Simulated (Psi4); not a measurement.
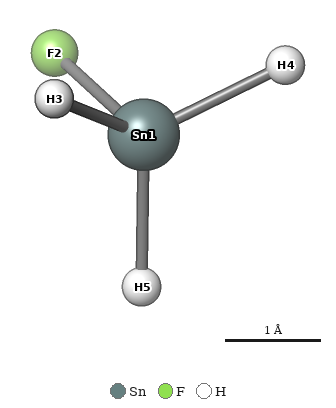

*The structure (ball-and-stick view, seen at a tilt; atoms are numbered from 1 in the order of the input). Sticks mark near contacts.*

Bond lengths as drawn: F–Sn 1.92 Å and H–Sn 1.66 Å.

## Single-point calculation of SnH₃F (part 1 of 2)

- system: SnH₃F, SMILES [H][Sn]([H])([H])[F]
- method: SCS-MP2/def2-TZVPD, UHF, core potentials def2 (Psi4 1.11)

The geometry comes from this level: GFN2-xTB.

**The input (job.json)**
```
{
 "schema_name": "qcschema_input",
 "schema_version": 1,
 "molecule": {
  "schema_name": "qcschema_molecule",
  "schema_version": 2,
  "symbols": ["Sn", "F", "H", "H", "H"],
  "geometry": [-0.00489439, 0.00457314, -0.31545198, 0.02218538, -0.03641502, 3.32089131, 3.05990123, 0.0207303, -1.01701281, -1.54532354, 2.66160366, -0.96844684, -1.53186869, -2.65049207, -1.01997968],
  "molecular_charge": 0,
  "molecular_multiplicity": 1,
  "fix_com": true,
  "fix_orientation": true
 },
 "driver": "energy",
 "model": {
  "method": "scs-mp2",
  "basis": "def2-TZVPD"
 },
 "keywords": {
  "reference": "uhf",
  "num_frozen_docc": 5,
  "mp2_type": "conv"
 }
}
```

Command:
```bash
psi4 --qcschema job.json -n 1 --memory 1600MB
```

**Output**
```
Psi4 1.11 release

   => Loading Basis Set <=

    Name: DEF2-TZVPD
    Role: ORBITAL
    Keyword: BASIS

    !!!  WARNING: ECP capability is in beta. Please check occupations closely.  !!!

         ---------------------------------------------------------
                                   SCF
                              UHF Reference
                        1 Threads,   1525 MiB Core
         ---------------------------------------------------------

  ==> Geometry <==

    Molecular point group: c1
    Full point group: C1

    Geometry (in Bohr), charge = 0, multiplicity = 1:

       Center              X                  Y                   Z               Mass
    ------------   -----------------  -----------------  -----------------  -----------------
         SN          -0.004894390000     0.004573140000    -0.315451980000   119.902201630000
         F            0.022185380000    -0.036415020000     3.320891310000    18.998403162730
         H            3.059901230000     0.020730300000    -1.017012810000     1.007825032230
         H           -1.545323540000     2.661603660000    -0.968446840000     1.007825032230
         H           -1.531868690000    -2.650492070000    -1.019979680000     1.007825032230

  Running in c1 symmetry.

  Rotational constants: A =      2.11745  B =      0.25217  C =      0.25214 [cm^-1]
  Rotational constants: A =  63479.69992  B =   7559.78054  C =   7559.04625 [MHz]
  Nuclear repulsion =   81.108187424715297

  Charge       = 0
  Multiplicity = 1
  Electrons    = 34
  Nalpha       = 17
  Nbeta        = 17

  ==> Algorithm <==

  SCF Algorithm Type is PK.
  DIIS enabled.
  MOM disabled.
  Fractional occupation disabled.
  Guess Type is SAD.
  Energy threshold   = 1.00e-08
  Density threshold  = 1.00e-08
  Integral threshold = 1.00e-12

  ==> Primary Basis <==

  Basis Set: DEF2-TZVPD
    Blend: DEF2-TZVPD
    Number of shells: 47
    Number of basis functions: 123
    Number of Cartesian functions: 139
    Spherical Harmonics?: true
    Max angular momentum: 3

  Core potential: DEF2-TZVPD
    Number of shells: 4
    Number of ECP primitives: 18
    Number of ECP core electrons: 28
    Max angular momentum: 3

  ==> Integral Setup <==

  Using in-core PK algorithm.
   Calculation information:
      Number of atoms:                   5
      Number of AO shells:              47
      Number of primitives:             75
      Number of atomic orbitals:       139
      Number of basis functions:       123

      Integral cutoff                 1.00e-12
      Number of threads:                 1

  Performing in-core PK
  Using 58163502 doubles for integral storage.
  We computed 617330 shell quartets total.
  Whereas there are 636756 unique shell quartets.

  ==> DiskJK: Disk-Based J/K Matrices <==

    J tasked:                  Yes
    K tasked:                  Yes
    wK tasked:                  No
    Memory [MiB]:             1144
    Schwarz Cutoff:          1E-12

  Minimum eigenvalue in the overlap matrix is 4.2750127220E-04.
  Reciprocal condition number of the overlap matrix is 6.2747101738E-05.
    Using symmetric orthogonalization.

  ==> Pre-Iterations <==

  SCF Guess: Superposition of Atomic Densities via on-the-fly atomic UHF (no occupation information).

   -------------------------
    Irrep   Nso     Nmo
   -------------------------
     A        123     123
   -------------------------
    Total     123     123
   -------------------------

  ==> Iterations <==

                        Total Energy        Delta E     RMS |[F,P]|

   @UHF iter SAD:  -312.73132059990473   -3.12731e+02   0.00000e+00
   @UHF iter   1:  -314.49217958535894   -1.76086e+00   4.27126e-03 ADIIS/DIIS
   @UHF iter   2:  -314.55577339713585   -6.35938e-02   2.84634e-03 ADIIS/DIIS
   @UHF iter   3:  -314.58649373062519   -3.07203e-02   2.66850e-04 ADIIS/DIIS
   @UHF iter   4:  -314.58684706294315   -3.53332e-04   9.27058e-05 DIIS
   @UHF iter   5:  -314.58690017855821   -5.31156e-05   1.43046e-05 DIIS
   @UHF iter   6:  -314.58690418472821   -4.00617e-06   4.48731e-06 DIIS
   @UHF iter   7:  -314.58690459594186   -4.11214e-07   1.27154e-06 DIIS
   @UHF iter   8:  -314.58690462668608   -3.07442e-08   3.36463e-07 DIIS
   @UHF iter   9:  -314.58690462800166   -1.31558e-09   5.89279e-08 DIIS
   @UHF iter  10:  -314.58690462806408   -6.24141e-11   1.10747e-08 DIIS
   @UHF iter  11:  -314.58690462806686   -2.78533e-12   1.55157e-09 DIIS
  Energy and wave function converged.

  ==> Post-Iterations <==

   @Spin Contamination Metric:  -4.263256415E-14
   @S^2 Expected:                0.000000000E+00
   @S^2 Observed:               -4.263256415E-14
   @S   Expected:                0.000000000E+00
   @S   Observed:                0.000000000E+00

    Orbital Energies [Eh]
    ---------------------

    Alpha Occupied:

       1A    -26.221537     2A     -5.886038     3A     -4.077716
       4A     -4.074969     5A     -4.074959     6A     -1.511369
       7A     -1.345761     8A     -1.345744     9A     -1.339722
      10A     -1.339700    11A     -1.334541    12A     -0.709481
      13A     -0.592668    14A     -0.592658    15A     -0.565995
      16A     -0.471376    17A     -0.470902

    Alpha Virtual:

      18A      0.050928    19A      0.059575    20A      0.092668
      21A      0.092902    22A      0.116776    23A      0.116832
      24A      0.117565    25A      0.126937    26A      0.127022
      27A      0.175041    28A      0.183462    29A      0.225150
      30A      0.225406    31A      0.247276    32A      0.247278
      33A      0.262566    34A      0.296366    35A      0.297383
      36A      0.297450    37A      0.323960    38A      0.364828
      39A      0.364975    40A      0.387313    41A      0.400570
      42A      0.400943    43A      0.429035    44A      0.469301
      45A      0.479612    46A      0.479746    47A      0.525900
      48A      0.526161    49A      0.532581    50A      0.626306
      51A      0.626936    52A      0.710317    53A      0.753546
      54A      0.753879    55A      0.806127    56A      0.854805
      57A      0.854898    58A      0.941562    59A      0.978148
      60A      0.978628    61A      1.060331    62A      1.060778
      63A      1.060937    64A      1.178621    65A      1.202060
      66A      1.202175    67A      1.214082    68A      1.278649
      69A      1.278829    70A      1.333088    71A      1.367715
      72A      1.458459    73A      1.458638    74A      1.483678
      75A      1.483814    76A      1.711688    77A      1.944702
      78A      1.945182    79A      2.014439    80A      2.072015
      81A      2.072231    82A      2.148356    83A      2.407745
      84A      2.550789    85A      2.551411    86A      2.604483
      87A      2.604675    88A      2.658179    89A      2.669847
      90A      2.670258    91A      2.687597    92A      2.687783
      93A      2.734344    94A      2.818004    95A      2.818124
      96A      2.825992    97A      3.084572    98A      3.195812
      99A      3.210557   100A      3.211164   101A      3.924661
     102A      3.924915   103A      4.161169   104A      4.253832
     105A      4.644058   106A      7.453826   107A      7.453861
     108A      7.457255   109A      7.458671   110A      7.510145
     111A      7.510204   112A      7.585554   113A      9.128957
     114A      9.128994   115A      9.187053   116A      9.187164
     117A      9.401190   118A     37.203648   119A     37.688389
     120A     37.691239   121A     37.692532   122A     58.874891
     123A    114.160349

    Beta Occupied:

       1A    -26.221537     2A     -5.886038     3A     -4.077716
       4A     -4.074969     5A     -4.074959     6A     -1.511369
       7A     -1.345761     8A     -1.345744     9A     -1.339722
      10A     -1.339700    11A     -1.334541    12A     -0.709481
      13A     -0.592668    14A     -0.592658    15A     -0.565995
      16A     -0.471376    17A     -0.470902

    Beta Virtual:

      18A      0.050928    19A      0.059575    20A      0.092668
      21A      0.092902    22A      0.116776    23A      0.116832
      24A      0.117565    25A      0.126937    26A      0.127022
      27A      0.175041    28A      0.183462    29A      0.225150
      30A      0.225406    31A      0.247276    32A      0.247278
      33A      0.262566    34A      0.296366    35A      0.297383
      36A      0.297450    37A      0.323960    38A      0.364828
      39A      0.364975    40A      0.387313    41A      0.400570
      42A      0.400943    43A      0.429035    44A      0.469301
      45A      0.479612    46A      0.479746    47A      0.525900
      48A      0.526161    49A      0.532581    50A      0.626306
      51A      0.626936    52A      0.710317    53A      0.753546
      54A      0.753879    55A      0.806127    56A      0.854805
      57A      0.854898    58A      0.941562    59A      0.978148
      60A      0.978628    61A      1.060331    62A      1.060778
      63A      1.060937    64A      1.178621    65A      1.202060
      66A      1.202175    67A      1.214082    68A      1.278649
      69A      1.278829    70A      1.333088    71A      1.367715
      72A      1.458459    73A      1.458638    74A      1.483678
      75A      1.483814    76A      1.711688    77A      1.944702
      78A      1.945182    79A      2.014439    80A      2.072015
      81A      2.072231    82A      2.148356    83A      2.407745
      84A      2.550789    85A      2.551411    86A      2.604483
      87A      2.604675    88A      2.658179    89A      2.669847
      90A      2.670258    91A      2.687597    92A      2.687783
      93A      2.734344    94A      2.818004    95A      2.818124
      96A      2.825992    97A      3.084572    98A      3.195812
      99A      3.210557   100A      3.211164   101A      3.924661
     102A      3.924915   103A      4.161169   104A      4.253832
     105A      4.644058   106A      7.453826   107A      7.453861
     108A      7.457255   109A      7.458671   110A      7.510145
     111A      7.510204   112A      7.585554   113A      9.128957
     114A      9.128994   115A      9.187053   116A      9.187164
     117A      9.401190   118A     37.203648   119A     37.688389
     120A     37.691239   121A     37.692532   122A     58.874891
     123A    114.160349

    Final Occupation by Irrep:
              A
    DOCC [    17 ]
    SOCC [     0 ]
    NA   [    17 ]
    NB   [    17 ]

  @UHF Final Energy:  -314.58690462806686

   => Energetics <=

    Nuclear Repulsion Energy =             81.1081874247152967
    One-Electron Energy =                -679.4799113345363821
    Two-Electron Energy =                 283.7848192817542099
    Total Energy =                       -314.5869046280668613

  UHF NO Occupations:
  HONO-2 :   15  A 2.0000000
  HONO-1 :   16  A 2.0000000
  HONO-0 :   17  A 2.0000000
  LUNO+0 :   18  A 0.0000000
  LUNO+1 :   19  A 0.0000000
  LUNO+2 :   20  A 0.0000000
  LUNO+3 :   21  A 0.0000000

Computation Completed

Properties will be evaluated at   0.000000,   0.000000,   0.000000 [a0]

Properties computed using the SCF density matrix

 Multipole Moments:

 ------------------------------------------------------------------------------------
     Multipole            Electronic (a.u.)      Nuclear  (a.u.)        Total (a.u.)
```

The Psi4 run behind this (5 atoms in its input) needed 20 s of wall time on one thread of Intel Xeon Platinum 8259CL (Skylake/Cascade Lake). The host was shared with other jobs, which can slow a run.
